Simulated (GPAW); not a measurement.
# Ti K-edge XANES of TiPd3 (Pm-3m)

What does one-electron theory with a core hole give for the Ti K edge of TiPd3 (Pm-3m)?

Method: X-ray absorption from dipole matrix elements to empty bands, plane-wave PAW LDA, in GPAW 26.7.0.

**1. The structure**

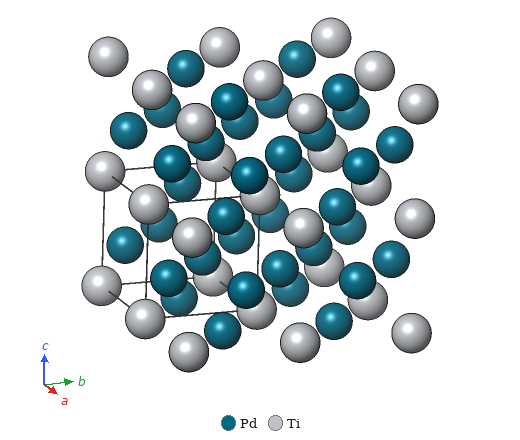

The cell as given, slightly off an axis (palladium blue, titanium light grey). 2×2×2 cells are drawn. Some periodic images of atoms are drawn too.

Structure file:

```xyz
4
Lattice="3.8200 0.0000 0.0000 0.0000 3.8200 0.0000 0.0000 0.0000 3.8200" Properties=species:S:1:pos:R:3 pbc="T T T"
Pd    1.9100    1.9100    0.0000
Pd    1.9100    0.0000    1.9100
Pd    0.0000    1.9100    1.9100
Ti    0.0000    0.0000    0.0000
```

**2. The field without a hole**

A plain self-consistent run shows whether there is a gap, which decides the set-up of the core-hole run.

scf.py

```python
import numpy as np
from ase import Atoms
from ase.parallel import parprint, paropen
from gpaw import GPAW, PW, FermiDirac, Mixer, MixerDif, setup_paths
from gpaw.test import gen
setup_paths.insert(0, '.')
gen('Ti', name='nch1s', xcname='LDA', corehole=(1, 0, 0), write_xml=True)
from gpaw.mpi import world
world.barrier()

atoms = Atoms('Pd3Ti',
    cell=[[3.82, 0, 0],
     [0, 3.82, 0],
     [0, 0, 3.82]],
    scaled_positions=[[0.5, 0.5, 0],
     [0.5, 0, 0.5],
     [0, 0.5, 0.5],
     [0, 0, 0]],
    pbc=True)
atoms.calc = calc = GPAW(legacy_gpaw=True, mode=PW(430), xc='LDA', setups={3: 'nch1s'},
    kpts={'size': (7, 7, 7), 'gamma': True}, occupations=FermiDirac(0.05),
    charge=0, mixer=Mixer(0.1, 5, 50), maxiter=150,
    convergence={'density': 0.0001}, txt='scf.txt')
energy = atoms.get_potential_energy() + calc.get_reference_energy()
ef = calc.get_fermi_level()
out = dict(energy=energy, fermi=ef, forces=atoms.get_forces().tolist())
parprint(f'all-electron energy {energy:.4f} eV, Fermi level {ef:.4f} eV')
ev = np.array([[calc.get_eigenvalues(k, s) for k in range(len(calc.get_ibz_k_points()))] for s in range(calc.get_number_of_spins())])
out['homo'], out['lumo'], out['counts'] = ev[ev < ef].max(), ev[ev > ef].min(), sorted(set((ev < ef).sum((0, 2)).tolist()))
out['filled'] = (ev[:, 0] < ef).sum(1).tolist()
import json
with paropen('out.json', 'w') as f:
    json.dump(out, f)
```

On the command line:

```bash
$ OMP_NUM_THREADS=1 mpirun -n 4 gpaw python scf.py
```

Numbers of over 12 decimals in the logs are rounded to 6 here.

The log of the run:

```text
Input parameters:
  convergence: {density: 0.0001}
  kpts: {gamma: True,
         size: (7, 7, 7)}
  maxiter: 150
  mixer: {backend: pulay,
          beta: 0.1,
          method: separate,
          nmaxold: 5,
          weight: 50}
  mode: {ecut: 430.0,
         name: pw}
  occupations: {fixmagmom: False,
                name: fermi-dirac,
                width: 0.05}
  setups: {3: nch1s}

Initialize ...

[... PAW data sets ...]

Reference energy: -434468.183346  # eV

Spin-paired calculation

[... convergence settings ...]
Symmetries present (total): 48
  [... symmetry matrices ...]

343 k-points: 7 x 7 x 7 Monkhorst-Pack grid
20 k-points in the irreducible part of the Brillouin zone
       k-points in crystal coordinates                weights
   0:     0.00000000    0.00000000    0.00000000          1/343
   1:     0.14285714    0.00000000    0.00000000          6/343
   2:     0.14285714    0.14285714    0.00000000         12/343
   3:     0.14285714    0.14285714    0.14285714          8/343
   4:     0.28571429    0.00000000    0.00000000          6/343
   5:     0.28571429    0.14285714    0.00000000         24/343
   6:     0.28571429    0.14285714    0.14285714         24/343
   7:     0.28571429    0.28571429    0.00000000         12/343
   8:     0.28571429    0.28571429    0.14285714         24/343
   9:     0.28571429    0.28571429    0.28571429          8/343
          ...
  19:     0.42857143    0.42857143    0.42857143          8/343

Wave functions: Plane wave expansion
  Cutoff energy: 430.000 eV
  Number of coefficients (min, max): 1106, 1145
  Pulay-stress correction: 0.000000 eV/Ang^3 (de/decut=0.000000)
  Using FFTW library
  Wavefunction extrapolation:
    Improved wavefunction reuse through dual PAW basis

Occupation numbers: Fermi-Dirac:
  width: 0.0500  # eV

Eigensolver
   Davidson(niter=2)

Densities:
  Coarse grid: 20*20*20 grid
  Fine grid: 40*40*40 grid
  Total Charge: 0.000000

Density mixing:
  Method: separate
  Backend: pulay
  Linear mixing parameter: 0.1
  old densities: 5
  Width of damping distribution: 1.1
  Damping of long wavelength oscillations: 50

[... Hamiltonian set-up ...]
Number of atoms: 4
Number of atomic orbitals: 49
Number of bands in calculation: 40
Number of valence electrons: 60
Bands to converge: occupied

... initialized

Initializing position-dependent things.

Density initialized from atomic densities
Creating initial wave functions:
  40 bands from LCAO basis set

Positions:
   0 Pd     1.910000    1.910000    0.000000    ( 0.0000,  0.0000,  0.0000)
   1 Pd     1.910000    0.000000    1.910000    ( 0.0000,  0.0000,  0.0000)
   2 Pd     0.000000    1.910000    1.910000    ( 0.0000,  0.0000,  0.0000)
   3 Ti     0.000000    0.000000    0.000000    ( 0.0000,  0.0000,  0.0000)

Unit cell:
           periodic     x           y           z      points  spacing
  1. axis:    yes    3.820000    0.000000    0.000000    20     0.1910
  2. axis:    yes    0.000000    3.820000    0.000000    20     0.1910
  3. axis:    yes    0.000000    0.000000    3.820000    20     0.1910

  Lengths:   3.820000   3.820000   3.820000
  Angles:   90.000000  90.000000  90.000000

Effective grid spacing dv^(1/3) = 0.1910

iter:   1   -36.694120
iter:   2   -29.231408   -0.65  -1.00
iter:   3   -27.107047   -1.52  -1.34
iter:   4   -27.616143   -0.66  -1.47
iter:   5   -26.733361   -1.33  -1.42
iter:   6   -26.694384   -2.97  -1.85
iter:   7   -25.880839   -2.15  -1.85
iter:   8   -25.871651   -3.24  -2.31
iter:   9   -25.845641   -3.63  -2.42
iter:  10   -25.830896   -3.48  -2.61
iter:  11   -25.829079c  -3.79  -2.97
iter:  12   -25.829063c  -5.19  -3.74
iter:  13   -25.829060c  -5.58  -3.78
iter:  14   -25.829061c  -5.66  -3.86
iter:  15   -25.829051c  -5.89  -3.89
iter:  16   -25.829051c  -6.92  -4.51c
iter:  17   -25.829050c  -6.88  -4.60c
iter:  18   -25.829050c  -7.27  -4.90c
iter:  19   -25.829050c  -7.86c -5.40c

Converged after 19 iterations.

Dipole moment: (-0.000000, -0.000000, -0.000000) |e|*Ang

Energy contributions relative to reference atoms: (reference = -434468.183346)

Kinetic:         +3.896157
Potential:      -17.170803
External:        +0.000000
XC:             -12.159231
Entropy (-ST):   -0.011455
Local:           -0.389446
SIC:             +0.000000
--------------------------
Free energy:    -25.834778
Extrapolated:   -25.829050

Showing only first 2 kpts
 Kpt  Band  Eigenvalues  Occupancy
  0    28     10.68205    1.99999
  0    29     12.48878    0.00000
  0    30     12.48878    0.00000
  0    31     13.19154    0.00000

  1    28     10.68293    1.99999
  1    29     12.05515    0.00000
  1    30     12.36274    0.00000
  1    31     12.43572    0.00000

Fermi level: 11.29198

No gap
No difference between direct/indirect transitions

Forces in eV/Ang:
  0 Pd   -0.00000    0.00000    0.00000
  1 Pd    0.00000    0.00000    0.00000
  2 Pd    0.00000   -0.00000    0.00000
  3 Ti   -0.00000   -0.00000   -0.00000
Scalar-relativistic atomic LDA calculation for Ti (Titanium, Z=22)
Core hole in 1s state (1s occupation: 2.0)
600 radial gridpoints.
|------------------------------------------------|
|------------------------------------------------|
[... the atom generator's iteration count ...]

Energy contributions:
-------------------------
Kinetic:     +858.169401
XC:           -40.035523
Potential:  -1669.760805
-------------------------
Total:       -851.626927

state      eigenvalue         ekin         rmax
-----------------------------------------------
1s^2.0 :  -178.412898   235.142209        0.046
2s^2.0 :   -19.674824    40.676506        0.270
2p^6.0 :   -16.315972    39.591103        0.219
3s^2.0 :    -2.287902     8.427789        0.869
3p^6.0 :    -1.425558     7.161594        0.900
3d^2.0 :    -0.164024     3.704740        0.977
4s^2.0 :    -0.168799     0.875365        2.882
4p^0.0 :    -0.056429     0.465286        3.811
-----------------------------------------------
(units: Bohr and Hartree)

Generating PAW setup
Kinetic energy of the core from tauc = 793.509929
Cutoffs:
rc(s)=2.400
rc(p)=2.000
rc(d)=2.000
rc(vbar)=1.800
rc(comp)=2.300
rc(nct)=2.400

Kinetic energy of the core states: 789.184048
Charge: 0.0
Core electrons: 10.0
Valence electrons: 12.0
Pseudo-core charge: 0.000001
Shape function alpha=1.890
Pseudo-electron charge 6.382666
state    eigenvalue         norm
--------------------------------
3s(2) :    -2.287902     0.302066
4s(2) :    -0.168799     0.990650
3p(6) :    -1.425558     0.436626
4p(0) :    -0.056429     0.981035
3d(2) :    -0.164024     0.588737
*d    :     0.835976
--------------------------------

Diagonalizing with gridspacing h=0.050

state   all-electron     PAW
-------------------------------
3s:      -2.287902    -2.288205
3p:      -1.425558    -1.426242
3d:      -0.164024    -0.164519
*f:                    0.065395
-------------------------------
all-electron energy -434494.0124 eV, Fermi level 11.2920 eV
```

It took 9.6 s on 4 MPI ranks of Arm Neoverse V1, shared host; peak memory 0.19 GiB; 38 s of CPU time.

The mesh shows no gap, so the system is treated as a metal and the core electron is put at the Fermi level (neutral cell).

**3. Spectrum without a core hole, Ti atom 4**

This cheap baseline ignores the attraction of the hole: it shows the absorber's empty states as they are in the ground state. The data set with a hole of occupation 0 only carries the core orbital.

The absorber has 12 Pd at 2.70 Å (cuboctahedral, site symmetry m-3m).

xas.py

```python
import numpy as np
from ase import Atoms
from ase.parallel import parprint, paropen
from gpaw import GPAW, PW, FermiDirac, Mixer, MixerDif, setup_paths
from gpaw.test import gen
setup_paths.insert(0, '.')
gen('Ti', name='nch1s', xcname='LDA', corehole=(1, 0, 0), write_xml=True)
from gpaw.mpi import world
world.barrier()

atoms = Atoms('Pd3Ti',
    cell=[[3.82, 0, 0],
     [0, 3.82, 0],
     [0, 0, 3.82]],
    scaled_positions=[[0.5, 0.5, 0],
     [0.5, 0, 0.5],
     [0, 0.5, 0.5],
     [0, 0, 0]],
    pbc=True)
atoms.calc = calc = GPAW(legacy_gpaw=True, mode=PW(430), xc='LDA', setups={3: 'nch1s'},
    kpts={'size': (9, 9, 9), 'gamma': True}, occupations=FermiDirac(0.1),
    charge=0, mixer=Mixer(0.1, 5, 50), maxiter=150,
    convergence={'density': 0.0001}, txt='scf.txt')
energy = atoms.get_potential_energy() + calc.get_reference_energy()
ef = calc.get_fermi_level()
out = dict(energy=energy, fermi=ef, forces=atoms.get_forces().tolist())
parprint(f'all-electron energy {energy:.4f} eV, Fermi level {ef:.4f} eV')
ev = np.array([[calc.get_eigenvalues(k, s) for k in range(len(calc.get_ibz_k_points()))] for s in range(calc.get_number_of_spins())])
out['homo'], out['lumo'], out['counts'] = ev[ev < ef].max(), ev[ev > ef].min(), sorted(set((ev < ef).sum((0, 2)).tolist()))
out['filled'] = (ev[:, 0] < ef).sum(1).tolist()

from ase.units import Ha
from gpaw.xas import dipole_matrix_elements
nb = int(calc.get_number_of_electrons() / 2) + 56
top = nb
nscf = calc.fixed_density(kpts={'size': (7, 7, 7), 'gamma': True},
    convergence={'eigenstates': 1.0}, txt='nscf.txt')
nscf.diagonalize_full_hamiltonian(nbands=nb)
cell = atoms.cell.array
ops = [cell.T @ U.T @ np.linalg.inv(cell.T) for U in nscf.wfs.kd.symmetry.op_scc]
E = np.arange(-25, 34, 0.1)
fwhm = np.interp(E, [4, 25], [0.94, 3.5])
Y, X, zero, highest = 0, 0, 1e9, 1e9
for spin in range(nscf.get_number_of_spins()):
    wfs = nscf.wfs
    A = dipole_matrix_elements(wfs.setups[3])
    eps = np.zeros((wfs.kd.nibzkpts, nb))
    d = np.zeros((3, A.shape[1], wfs.kd.nibzkpts, nb), complex)
    for kpt in wfs.kpt_u:
        if kpt.s == spin and 3 in kpt.P_ani:
            eps[kpt.k] = kpt.eps_n * Ha
            d[:, :, kpt.k] = (kpt.weight * wfs.nspins / 2) ** 0.5 * np.inner(A, kpt.P_ani[3])
    world.sum(eps)
    world.sum(d)
    T = np.einsum('amkn,bmkn->abkn', d, d.conj()).real
    T = sum(np.einsum('ai,ijkn,bj->abkn', R, T, R) for R in ops) / len(ops)
    empty = eps > ef
    zero, highest = min(zero, eps[empty].min()), min(highest, eps[:, top - 1].min())
    lines = [(eps, T, empty)] if spin == 0 else lines + [(eps, T, empty)]
for eps, T, empty in lines:
    f = np.einsum('aakn->akn', T).reshape(3, -1)
    x = eps.ravel() - zero
    w = np.interp(x, E, fwhm) / 2.35482
    g = np.exp(-0.5 * ((E[:, None] - x) / w) ** 2) / (w * (2 * np.pi) ** 0.5)
    Y = Y + (f * empty.ravel()) @ g.T
    X = X + (f * ~empty.ravel()) @ g.T
out.update(E=E.round(2).tolist(), xas=Y.tolist(), xes=X.tolist(), zero=zero, valid=highest - zero, nk=len(eps), nb=nb)
for i in range(0, len(E), 10):
    parprint(f'{E[i]:7.2f}', *(f'{v:10.3e}' for v in Y[:, i]))
import json
with paropen('out.json', 'w') as f:
    json.dump(out, f)
```

On the command line:

```bash
$ OMP_NUM_THREADS=1 mpirun -n 4 gpaw python xas.py
```

The log of the run:

```text
Input parameters:
  convergence: {density: 0.0001}
  kpts: {gamma: True,
         size: (9, 9, 9)}
  maxiter: 150
  mixer: {backend: pulay,
          beta: 0.1,
          method: separate,
          nmaxold: 5,
          weight: 50}
  mode: {ecut: 430.0,
         name: pw}
  occupations: {fixmagmom: False,
                name: fermi-dirac,
                width: 0.1}
  setups: {3: nch1s}

Initialize ...

[...]
*d    :     0.835976
--------------------------------

Diagonalizing with gridspacing h=0.050

state   all-electron     PAW
-------------------------------
3s:      -2.287902    -2.288205
3p:      -1.425558    -1.426242
3d:      -0.164024    -0.164519
*f:                    0.065395
-------------------------------
all-electron energy -434494.0102 eV, Fermi level 11.1689 eV
[...]
32.00  3.953e-07  3.953e-07  3.953e-07
  33.00  3.969e-07  3.969e-07  3.969e-07
[key lines of the parts left out:]
Converged after 18 iterations.
Dipole moment: (-0.000000, 0.000000, 0.000000) |e|*Ang
Free energy:    -25.849662
Fermi level: 11.16888
```

The job ended after 35 s (4 MPI ranks; peak memory 0.37 GiB; 2.3 min of CPU time).

The Ti K spectrum, Ti atom 4, no core hole (energy from the lowest empty level; intensity scaled to a mean of 1 over the first 20 eV):

```
E (eV)  intensity
  -2.0       0.00
  -0.5       0.05
   1.0       0.89
   2.5       0.57
   4.0       0.84
   5.5       0.73
   7.0       0.43
   8.5       0.68
  10.0       0.84
  11.5       1.16
  13.0       1.60
  14.5       1.76
  16.0       1.43
  17.5       1.07
  19.0       0.98
  20.5       1.29
  22.0       1.24
  23.5       0.85
  25.0       0.67
  26.5       0.73
  28.0       0.73
  29.5       0.72
  31.0       0.76
```

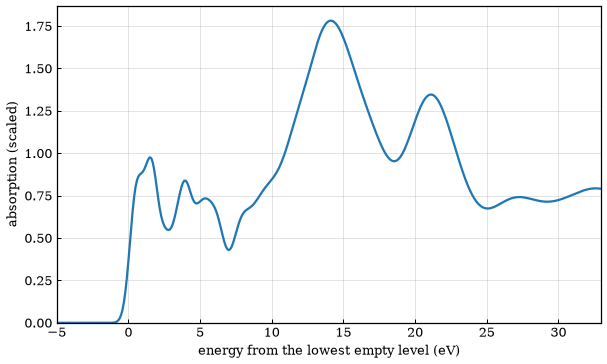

The Ti K edge, Ti atom 4, no core hole: main maxima at 1.5, 14.1 and 21.1 eV.

Main maxima below 30 eV (height): 1.5 eV (0.98), 4.0 eV (0.84), 14.1 eV (1.78) and 21.1 eV (1.35). A K edge sees empty p states, which here mix into the lowest empty bands, so that weight starts at the zero.

The same matrix elements for filled bands give the Ti K emission of Ti atom 4 (ground-state approximation; energy from the lowest empty level, largest value 1):

```
E (eV)  emission
 -24.0      0.00
 -22.5      0.00
 -21.0      0.00
 -19.5      0.00
 -18.0      0.00
 -16.5      0.00
 -15.0      0.00
 -13.5      0.00
 -12.0      0.00
 -10.5      0.00
  -9.0      0.00
  -7.5      0.05
  -6.0      0.64
  -4.5      0.93
  -3.0      0.62
  -1.5      0.23
   0.0      0.06
   1.5      0.00
   3.0      0.00
```

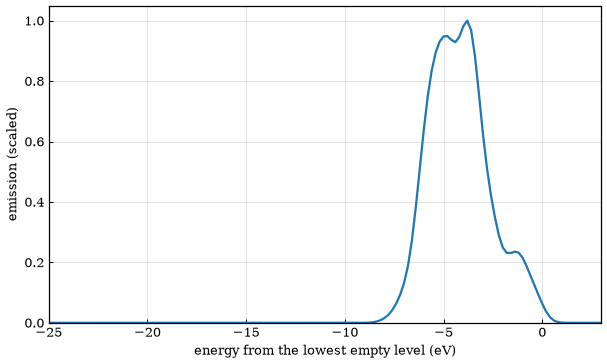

X-ray emission from the filled bands.

Emission maxima: -3.8 eV (1.00).

**4. Reference energy of the supercell**

The photon energy needs a difference of total energies, so the cell and mesh of the coming hole run are first run without a hole.

Edit scf.py of step 2 so:

```diff
@@ -10,13 +10,25 @@
 
-atoms = Atoms('Pd3Ti',
-    cell=[[3.82, 0, 0],
-     [0, 3.82, 0],
-     [0, 0, 3.82]],
-    scaled_positions=[[0.5, 0.5, 0],
+atoms = Atoms('Pd12Ti4',
+    cell=[[3.82, 3.82, 3.82],
+     [-3.82, 3.82, -3.82],
+     [-3.82, -3.82, 3.82]],
+    scaled_positions=[[0.25, 0, 0.75],
+     [0.25, 0.5, 0.25],
+     [0.75, 0, 0.25],
+     [0.75, 0.5, 0.75],
+     [0.25, 0.75, 0],
+     [0.25, 0.25, 0.5],
+     [0.75, 0.75, 0.5],
+     [0.75, 0.25, 0],
+     [0.5, 0.25, 0.25],
+     [0.5, 0.75, 0.75],
+     [0, 0.25, 0.75],
+     [0, 0.75, 0.25],
+     [0, 0, 0],
+     [0, 0.5, 0.5],
      [0.5, 0, 0.5],
-     [0, 0.5, 0.5],
-     [0, 0, 0]],
+     [0.5, 0.5, 0]],
     pbc=True)
-atoms.calc = calc = GPAW(legacy_gpaw=True, mode=PW(430), xc='LDA', setups={3: 'nch1s'},
-    kpts={'size': (7, 7, 7), 'gamma': True}, occupations=FermiDirac(0.05),
+atoms.calc = calc = GPAW(legacy_gpaw=True, mode=PW(430), xc='LDA', setups={12: 'nch1s'},
+    kpts={'size': (5, 5, 5), 'gamma': True}, occupations=FermiDirac(0.1),
     charge=0, mixer=Mixer(0.1, 5, 50), maxiter=150,
```

On the command line:

```bash
$ OMP_NUM_THREADS=1 mpirun -n 4 gpaw python scf.py
```

The log of the run:

```text
Input parameters:
  convergence: {density: 0.0001}
  kpts: {gamma: True,
         size: (5, 5, 5)}
  maxiter: 150
  mixer: {backend: pulay,
          beta: 0.1,
          method: separate,
          nmaxold: 5,
          weight: 50}
  mode: {ecut: 430.0,
         name: pw}
  occupations: {fixmagmom: False,
                name: fermi-dirac,
                width: 0.1}
  setups: {12: nch1s}

Initialize ...

[...]
4s(2) :    -0.168799     0.990650
3p(6) :    -1.425558     0.436626
4p(0) :    -0.056429     0.981035
3d(2) :    -0.164024     0.588737
*d    :     0.835976
--------------------------------

Diagonalizing with gridspacing h=0.050

state   all-electron     PAW
-------------------------------
3s:      -2.287902    -2.288205
3p:      -1.425558    -1.426242
3d:      -0.164024    -0.164519
*f:                    0.065395
-------------------------------
all-electron energy -1737976.0384 eV, Fermi level 11.1783 eV
[key lines of the parts left out:]
Converged after 19 iterations.
Dipole moment: (0.000000, 0.000000, 0.000000) |e|*Ang
Free energy:   -103.400949
Fermi level: 11.17831
```

It took 94 s on 4 MPI ranks; peak memory 0.3 GiB.

Reference energy: -1737976.038 eV with the cores included.

(Continued in part 2 of 3.)

[Banner, clock and machine lines of the logs are left out without a mark of their own.]

[Logs are printed without paths, hosts, clocks, repeated set-up lines and the standing remarks that a program may print on its own settings, such as how far it seeks lower states.]

[Hosts, paths, dates, database ids (printed as entryN), source tags and the programs' standing remarks are cut or masked in the printed files.]

[Lists of maxima count a maximum above −3 eV only where it reaches 4 % of the highest in the window and stands out from its surroundings by 2 % of it (1.5 % where it reaches 55 %); shoulders and weaker maxima are passed over, and of the rest the first, up to two pre-edge ones and the few strongest are named.]
